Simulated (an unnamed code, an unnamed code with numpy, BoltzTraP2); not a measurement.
# Na3SeF (invented, antiperovskite type): band edges, effective masses and transport, part 3 of 3

Aim: where do the bands of Na3SeF (invented, antiperovskite type) have their extrema, how heavy are electrons and holes, and what Seebeck coefficient follows?

unnamed code; DFT LDA, scalar-relativistic, plane waves, PAW.

So far, gap on the ground-state mesh (eV): step 2 (a first look on a coarse mesh) 1.52; step 3 (relaxing cell and atoms, k-mesh 6×6×6, smearing width 0.02 eV) 2.33; step 7 (k-mesh 6×6×6, smearing width 0.01 eV, other band count) 2.33.

## (8) Boltzmann transport at constant relaxation time

Boltzmann transport with one relaxation time: doping only moves the chemical potential, and τ drops out of the Seebeck and Hall coefficients.

This step: DFT LDA, scalar-relativistic, plane waves, PAW (unnamed code with numpy post-processing).

This step gave:

```
hole density-of-states mass at 300 K     : 14.6 m_e, all valleys
electron density-of-states mass at 300 K : 0.392 m_e, all valleys; rough where light
gap used                                 : 2.333 eV
```

Rigid bands, constant relaxation time; rows that the mesh does not resolve are left out; x, y and z agree. Transport, by row, the first 40 of 48 rows:

| T (K) | doping (cm^-3, + holes) | mu - E_VBM (eV) | S x (uV/K) | sigma/tau x (1/(Ω m s)) | kappa_e/tau x (W/(m K s)) | S² sigma/tau x (W/(m K² s)) | R_H, B along z (cm³/C) | Lorenz number (1e-8 V²/K²) | conductivity mass (m_e) | minority/majority carriers | mean S with tau ~ 1/DOS (uV/K) |
| --- | --- | --- | --- | --- | --- | --- | --- | --- | --- | --- | --- |
| 300 | -1.00e21 | 3.073 | -14.3 | 4.77e19 | 3.47e14 | 9.71e9 | -0.00624 | 2.43 | 0.591 | 3.30e-52 | -4.9 |
| 300 | -3.00e20 | 2.699 | -29.5 | 1.71e19 | 1.23e14 | 1.49e10 | -0.0208 | 2.4 | 0.494 | 2.10e-45 | -13.7 |
| 300 | -1.00e20 | 2.517 | -57.4 | 6.26e18 | 4.34e13 | 2.06e10 | -0.0623 | 2.31 | 0.45 | 7.20e-42 | -33 |
| 300 | -3.00e19 | 2.413 | -112.8 | 1.99e18 | 1.26e13 | 2.53e10 | -0.208 | 2.12 | 0.424 | 1.40e-39 | -77.6 |
| 300 | -1.00e19 | 2.359 | -186.3 | 6.81e17 | 4.03e12 | 2.36e10 | -0.625 | 1.97 | 0.414 | 3.30e-38 | -143.1 |
| 300 | -3.00e18 | 2.318 | -281.2 | 2.07e17 | 1.17e12 | 1.63e10 | -2.08 | 1.89 | 0.409 | 5.30e-37 | -233.8 |
| 300 | -1.00e18 | 2.287 | -373.2 | 6.92e16 | 3.88e11 | 9.63e9 | -6.25 | 1.87 | 0.407 | 5.30e-36 | -324.4 |
| 300 | -1.00e17 | 2.226 | -570.4 | 6.93e15 | 3.86e10 | 2.25e9 | -62.5 | 1.86 | 0.407 | 5.60e-34 | -520.8 |
| 300 | 1.00e17 | 0.2468 | 1044 | 3.66e14 | 1.69e9 | 3.99e8 | 78.9 | 1.54 | 7.7 | 5.60e-34 | 968.5 |
| 300 | 1.00e18 | 0.1873 | 846 | 3.66e15 | 1.69e10 | 2.62e9 | 7.89 | 1.54 | 7.7 | 5.60e-36 | 770.1 |
| 300 | 3.00e18 | 0.1589 | 751.3 | 1.10e16 | 5.06e10 | 6.20e9 | 2.63 | 1.54 | 7.7 | 6.20e-37 | 675.5 |
| 300 | 1.00e19 | 0.1277 | 647.6 | 3.66e16 | 1.69e11 | 1.54e10 | 0.789 | 1.54 | 7.7 | 5.60e-38 | 571.8 |
| 300 | 3.00e19 | 0.0992 | 553.1 | 1.10e17 | 5.06e11 | 3.36e10 | 0.262 | 1.54 | 7.71 | 6.20e-39 | 477.4 |
| 300 | 1.00e20 | 0.0678 | 449.9 | 3.65e17 | 1.68e12 | 7.38e10 | 0.0783 | 1.53 | 7.73 | 5.50e-40 | 374.6 |
| 300 | 3.00e20 | 0.0384 | 356.8 | 1.08e18 | 4.98e12 | 1.38e11 | 0.0257 | 1.53 | 7.79 | 5.90e-41 | 282.5 |
| 300 | 1.00e21 | 0.0042 | 257.8 | 3.52e18 | 1.60e13 | 2.34e11 | 0.0073 | 1.51 | 8 | 4.70e-42 | 187.4 |
| 600 | -1.00e21 | 3.069 | -28.5 | 4.74e19 | 6.83e14 | 3.86e10 | -0.00625 | 2.4 | 0.594 | 8.30e-26 | -9.9 |
| 600 | -3.00e20 | 2.693 | -58 | 1.70e19 | 2.34e14 | 5.71e10 | -0.0208 | 2.3 | 0.499 | 4.00e-22 | -30.2 |
| 600 | -1.00e20 | 2.505 | -107.3 | 6.15e18 | 7.83e13 | 7.08e10 | -0.0625 | 2.12 | 0.458 | 4.50e-20 | -69.4 |
| 600 | -3.00e19 | 2.386 | -186.2 | 1.93e18 | 2.27e13 | 6.68e10 | -0.208 | 1.97 | 0.439 | 1.50e-18 | -140 |
| 600 | -1.00e19 | 2.311 | -272 | 6.53e17 | 7.42e12 | 4.83e10 | -0.626 | 1.89 | 0.432 | 1.90e-17 | -222.1 |
| 600 | -3.00e18 | 2.242 | -372.4 | 1.97e17 | 2.21e12 | 2.73e10 | -2.09 | 1.87 | 0.429 | 2.40e-16 | -321 |
| 600 | -1.00e18 | 2.183 | -466.1 | 6.58e16 | 7.34e11 | 1.43e10 | -6.26 | 1.86 | 0.428 | 2.30e-15 | -414.2 |
| 600 | -1.00e17 | 2.063 | -664.1 | 6.59e15 | 7.33e10 | 2.91e9 | -62.6 | 1.85 | 0.428 | 2.30e-13 | -611.9 |
| 600 | 1.00e17 | 0.5588 | 1110 | 2.62e14 | 1.54e9 | 3.23e8 | 55.6 | 0.979 | 10.7 | 2.30e-13 | - |
| 600 | 1.00e18 | 0.4397 | 911.3 | 2.62e15 | 1.54e10 | 2.18e9 | 5.56 | 0.979 | 10.7 | 2.30e-15 | 891.7 |
| 600 | 3.00e18 | 0.3829 | 816.6 | 7.87e15 | 4.62e10 | 5.25e9 | 1.85 | 0.979 | 10.7 | 2.60e-16 | 797 |
| 600 | 1.00e19 | 0.3206 | 712.9 | 2.62e16 | 1.54e11 | 1.33e10 | 0.555 | 0.979 | 10.7 | 2.30e-17 | 693.3 |
| 600 | 3.00e19 | 0.2638 | 618.2 | 7.87e16 | 4.62e11 | 3.01e10 | 0.185 | 0.979 | 10.7 | 2.60e-18 | 598.7 |
| 600 | 1.00e20 | 0.2013 | 514.5 | 2.62e17 | 1.54e12 | 6.93e10 | 0.0553 | 0.98 | 10.8 | 2.30e-19 | 495.4 |
| 600 | 3.00e20 | 0.1439 | 419.9 | 7.82e17 | 4.61e12 | 1.38e11 | 0.0182 | 0.982 | 10.8 | 2.50e-20 | 401.8 |
| 600 | 1.00e21 | 0.0796 | 316.4 | 2.57e18 | 1.53e13 | 2.57e11 | 0.00525 | 0.991 | 11 | 2.20e-21 | 301.9 |
| 900 | -1.00e21 | 3.061 | -42.6 | 4.71e19 | 9.91e14 | 8.54e10 | -0.00626 | 2.34 | 0.599 | 6.40e-17 | -15.5 |
| 900 | -3.00e20 | 2.681 | -84.8 | 1.67e19 | 3.29e14 | 1.20e11 | -0.0209 | 2.19 | 0.506 | 2.90e-14 | -47.7 |
| 900 | -1.00e20 | 2.482 | -147.4 | 6.00e18 | 1.09e14 | 1.30e11 | -0.0627 | 2.02 | 0.47 | 1.10e-12 | -101.7 |
| 900 | -3.00e19 | 2.342 | -235.8 | 1.86e18 | 3.20e13 | 1.04e11 | -0.209 | 1.91 | 0.454 | 2.30e-11 | -184.7 |
| 900 | -1.00e19 | 2.243 | -325.5 | 6.28e17 | 1.06e13 | 6.65e10 | -0.627 | 1.87 | 0.449 | 2.50e-10 | -272.2 |
| 900 | -3.00e18 | 2.144 | -427.4 | 1.89e17 | 3.15e12 | 3.46e10 | -2.09 | 1.85 | 0.447 | 2.90e-9 | -373.3 |
| 900 | -1.00e18 | 2.058 | -521.5 | 6.32e16 | 1.05e12 | 1.72e10 | -6.27 | 1.85 | 0.446 | 2.70e-8 | -467.2 |
| 900 | -1.00e17 | 1.878 | -719.7 | 6.32e15 | 1.05e11 | 3.27e9 | -62.7 | 1.84 | 0.446 | 2.70e-6 | -665.3 |

Mean of the diagonal. The Seebeck coefficient by p-type doping:

| p-type doping (cm^-3) | 300 K (μV/K) | 600 K (μV/K) | 900 K (μV/K) |
| --- | --- | --- | --- |
| 1.0e17 | 1044 | 1110 | 1140 |
| 1.0e18 | 846 | 911 | 942 |
| 3.0e18 | 751 | 817 | 847 |
| 1.0e19 | 648 | 713 | 743 |
| 3.0e19 | 553 | 618 | 648 |
| 1.0e20 | 450 | 514 | 545 |
| 3.0e20 | 357 | 420 | 450 |
| 1.0e21 | 258 | 316 | 346 |

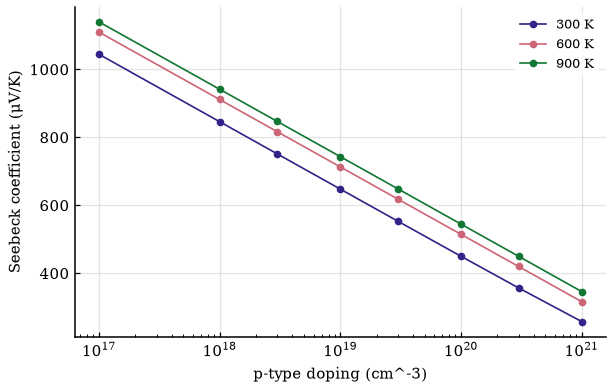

Seebeck coefficient, plotted against p-type doping.

The density of states has structure finer than the step of the table below, so its rows give means over 0.25 eV, whole bins alone (the curve runs from -1.5 to 3.82 eV). Peaks (eV: height): -1.040: 13.4, -0.180: 30.3, -0.120: 35.7, -0.080: 34.7.

Density of states against energy, zero at the valence-band maximum; means over each step:

| energy (eV) | density of states (states/eV/cell) |
| --- | --- |
| -1.25 | 0 |
| -1.00 | 8.25 |
| -0.75 | 6.19 |
| -0.50 | 6.76 |
| -0.25 | 16.7 |
| 0.00 | 10.1 |
| 0.25 | 0 |
| 0.50 | 0 |
| 0.75 | 0 |
| 1.00 | 0 |
| 1.25 | 0 |
| 1.50 | 0 |
| 1.75 | 0 |
| 2.00 | 0 |
| 2.25 | 0.00571 |
| 2.50 | 0.113 |
| 2.75 | 0.213 |
| 3.00 | 0.318 |
| 3.25 | 0.435 |
| 3.50 | 0.582 |

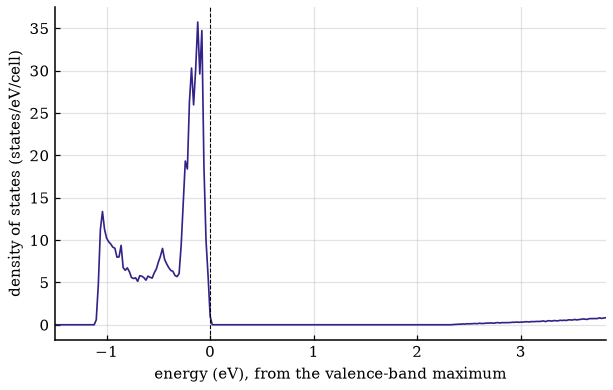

Density of states, plotted against energy.

Settings: bands on 10×10×10 points, 416 star functions (5 a point), sums on 70×70×70; no shift of the gap.

The thermal density-of-states mass of electrons, 0.39 mₑ, agrees with 0.39 mₑ from the curvature and the valley count.

## (9) The same bands in BoltzTraP2

A public code on the same bands checks the own sums.

This step: DFT LDA, scalar-relativistic, plane waves, PAW; rigid bands, constant relaxation time (BoltzTraP2 26.3.1).

Started as:

```console
$ btp2 -vv -n 4 interpolate -m 5 -e -0.11 -E 0.11 boltztrap.boltztrap
$ btp2 -vv -n 4 integrate interpolation.bt2 300:1000:300
```

Numbers of over 12 decimals in the logs are rounded to 6 here.

The log of the run:

```text
[... loader messages cut ...]
INFO    │ successfully loaded a VASP calculation
INFO    │ Fermi energy: 0.040954
INFO    │ Number of independent second-order linear response tensors: 1
INFO    │ Nvalence (before BANDANA) = 50.0
INFO    │ BANDANA output
INFO    │ 19 -0.042189 -0.020058 True
INFO    │ 20 -0.042189 -0.013868 True
INFO    │ 21 -0.033134 -0.010557 True
INFO    │ 22 -0.013741 -0.00190714 True
INFO    │ 23 -0.012745 -0.00190714 True
INFO    │ 24 -0.012745 -0.00190714 True
INFO    │ 25 0.083814 0.184315 True
INFO    │ Nvalence (after BANDANA chops off low and high lying bands) = 12.0
INFO    │ there are 56 irreducible k points in the input
INFO    │ 280 irreducible k points have been requested
INFO    │ 48 unique rotations
INFO    │ 13440 total k points in the sphere
INFO    │ 393 irreducible k points have been generated
INFO    │ the interpolation took 0.0258 s
INFO    │ about to save the results to <dir>
INFO    │ saving the results took 0.02 s
INFO    │ successfully loaded a BT2 calculation
INFO    │ Fermi energy: 0.040954
INFO    │ sucessfully loaded interpolation.bt2
INFO    │ rebuilding the bands took 0.115 s
INFO    │ computing the DOS took 0.0735 s
INFO    │ smoothing the DOS took 0.000504 s
INFO    │ Temperatures: [300. 600. 900.]
INFO    │ Fermi level from DFT: 0.040954
INFO    │ Refined Fermi level: 0.040795
INFO    │ Intrinsic chemical potential for each T: [0.04079468 0.04079468 0.04079468]
INFO    │ Chemical potentials: [-0.01585924 -0.01538515 -0.01491106 -0.01443697 -0.01396288 -0.01348879
INFO    │  ...
INFO    │ computing the FD moments took 0.077 s
INFO    │ trace output file: interpolation.trace
INFO    │ conductivity/seebeck output file: interpolation.condtens
INFO    │ Hall coefficient output file: interpolation.halltens
INFO    │ JSON output file: interpolation.btj
```

The job ended after 3.2 s (4 threads of Arm Neoverse V2, shared host; peak memory 0.54 GiB; 3.3 s of CPU time).

Resolved: 1.6 or more steps of the interpolation mesh to the thermal or Fermi wavevector, and some 400 points in the thermal shell; interpolated between the rows of .condtens and .halltens to the stated doping; x, y and z agree. Transport, by row:

| T (K) | doping (cm^-3, + holes) | mu - E_VBM (eV) | S x (uV/K) | sigma/tau x (1/(Ω m s)) | kappa_e/tau x (W/(m K s)) | R_H xyz, B along z (cm³/C) | resolved by the mesh |
| --- | --- | --- | --- | --- | --- | --- | --- |
| 300 | -1.00e21 | 3.072 | -3.6 | 4.62e19 | 3.56e14 | -0.00643 | yes |
| 300 | -3.00e20 | 2.701 | -32.4 | 1.76e19 | 1.16e14 | -0.0203 | no |
| 300 | -1.00e20 | 2.517 | -58.7 | 6.18e18 | 4.36e13 | -0.0631 | no |
| 300 | -3.00e19 | 2.414 | -115 | 2.08e18 | 1.23e13 | -0.2 | no |
| 300 | -1.00e19 | 2.361 | -189.7 | 6.93e17 | 4.17e12 | -0.615 | no |
| 300 | -1.00e18 | 2.289 | -376 | 7.06e16 | 3.94e11 | -6.12 | no |
| 300 | 1.00e18 | 0.1877 | 845 | 3.67e15 | 1.69e10 | 7.91 | yes |
| 300 | 1.00e19 | 0.1281 | 646.8 | 3.67e16 | 1.69e11 | 0.791 | yes |
| 300 | 3.00e19 | 0.0996 | 552.3 | 1.10e17 | 5.08e11 | 0.263 | yes |
| 300 | 1.00e20 | 0.0681 | 449.1 | 3.66e17 | 1.69e12 | 0.0786 | yes |
| 300 | 3.00e20 | 0.0388 | 356 | 1.09e18 | 5.00e12 | 0.0258 | yes |
| 300 | 1.00e21 | 0.0045 | 257.1 | 3.53e18 | 1.60e13 | 0.00737 | yes |
| 600 | -1.00e21 | 3.069 | -27.7 | 4.71e19 | 6.90e14 | -0.00629 | yes |
| 600 | -3.00e20 | 2.693 | -58.8 | 1.69e19 | 2.33e14 | -0.0209 | yes |
| 600 | -1.00e20 | 2.504 | -105.9 | 6.12e18 | 7.82e13 | -0.0627 | no |
| 600 | -3.00e19 | 2.386 | -185.3 | 1.95e18 | 2.25e13 | -0.206 | no |
| 600 | -1.00e19 | 2.312 | -272.2 | 6.64e17 | 7.33e12 | -0.616 | yes |
| 600 | -1.00e18 | 2.184 | -466.7 | 6.69e16 | 7.24e11 | -6.15 | yes |
| 600 | 1.00e18 | 0.4399 | 910.5 | 2.63e15 | 1.51e10 | 5.62 | yes |
| 600 | 1.00e19 | 0.3208 | 712.3 | 2.63e16 | 1.54e11 | 0.561 | yes |
| 600 | 3.00e19 | 0.264 | 617.7 | 7.88e16 | 4.63e11 | 0.187 | yes |
| 600 | 1.00e20 | 0.2015 | 514 | 2.62e17 | 1.54e12 | 0.0558 | yes |
| 600 | 3.00e20 | 0.1441 | 419.4 | 7.84e17 | 4.62e12 | 0.0184 | yes |
| 600 | 1.00e21 | 0.0798 | 315.9 | 2.57e18 | 1.53e13 | 0.0053 | yes |
| 900 | -1.00e21 | 3.062 | -42.9 | 4.70e19 | 9.99e14 | -0.00627 | yes |
| 900 | -3.00e20 | 2.681 | -85.4 | 1.66e19 | 3.29e14 | -0.021 | yes |
| 900 | -1.00e20 | 2.482 | -146.5 | 5.98e18 | 1.09e14 | -0.0629 | yes |
| 900 | -3.00e19 | 2.342 | -234.8 | 1.87e18 | 3.19e13 | -0.208 | yes |
| 900 | -1.00e19 | 2.243 | -324.7 | 6.33e17 | 1.05e13 | -0.622 | yes |
| 900 | -1.00e18 | 2.058 | -520.8 | 6.37e16 | 1.04e12 | -6.22 | yes |
| 900 | 1.00e18 | 0.7058 | 940.7 | 2.12e15 | 1.95e10 | 4.71 | yes |
| 900 | 1.00e19 | 0.5272 | 742.6 | 2.12e16 | 1.99e11 | 0.47 | yes |
| 900 | 3.00e19 | 0.4419 | 648 | 6.36e16 | 5.99e11 | 0.157 | yes |
| 900 | 1.00e20 | 0.3483 | 544.2 | 2.12e17 | 2.00e12 | 0.0468 | yes |
| 900 | 3.00e20 | 0.2626 | 449.6 | 6.33e17 | 6.00e12 | 0.0155 | yes |
| 900 | 1.00e21 | 0.1671 | 345.8 | 2.08e18 | 2.01e13 | 0.00452 | yes |

Where its mesh resolves the carriers it lies within 11 µV/K of the own sums, in the mean over directions.

## (10) What came out

```
gap                                                      : 2.333 eV, direct
valence-band maximum                                     : Γ
conduction-band minimum                                  : Γ
electron masses (mₑ)                                     : 0.392, 0.392, 0.392
hole masses along [100], from the top branch down (mₑ)   : 4.89, 4.89, 0.739
hole masses along [111], from the top branch down (mₑ)   : 6.84, 6.84, 0.688
Seebeck coefficient at 300 K, n-type 1e19 cm⁻³ (x, y, z) : -186, -186, -186 µV/K
Seebeck coefficient at 300 K, p-type 1e19 cm⁻³ (x, y, z) : 648, 648, 648 µV/K
```

In words: Na3SeF (invented, antiperovskite type) has a direct gap of 2.33 eV at this level, from Γ to Γ, with conductivity masses of 0.39 mₑ (from the curvature) for electrons and 7.7 mₑ (thermal average) for holes. The conduction valley is nearly isotropic. The valence top is 3-fold degenerate, so holes have several branches whose masses depend on direction. Spin–orbit coupling, left out here, would split a branch off, which lowers the hole density of states and the p-type Seebeck coefficient. At 1e20 cm⁻³ and 300 K the power factor over τ is larger for holes, by a factor of 3.6; equal relaxation times are assumed, which favours heavy bands. BoltzTraP2 and the finer own interpolation differ by 1 µV/K in the median over 29 shared points, 11 at most. Between 1e17 and 1e18 cm⁻³ the Seebeck coefficient of holes falls by 198 µV/K, the (k/e) ln 10 = 198 µV/K a decade of a non-degenerate gas. At 300 K and 1e18 cm⁻³ the holes give a Lorenz number of 1.54e-8 V²/K², against 1.86e-8 for one parabolic band: bands that are flat along one direction or narrow against kT pull it down (1.49e-8 in two dimensions). Holes this heavy tend to trap themselves as small polarons, for which band transport fails. Semilocal functionals usually give gaps that are too small, and light masses that are too light along with them. Spin–orbit coupling is left out, which can shift and split bands of the heavier elements. The structure was built on a prototype and is not known to exist; its stability against other structures was not tested. A zone-centre mode is imaginary: this structure is unstable and would distort. Heavy hole masses rest on level differences of a few meV, which the changing plane-wave count disturbs at this cutoff; they can be off by a quarter.

[Launcher and loader lines and one remark on files are left out of these logs.]

[Logs are printed without paths, hosts, clocks, repeated set-up lines and the standing remarks that a program may print on its own settings, such as how far it seeks lower states.]

[Hosts, paths, dates, database ids (printed as entryN), source tags and the programs' standing remarks are cut or masked in the printed files.]
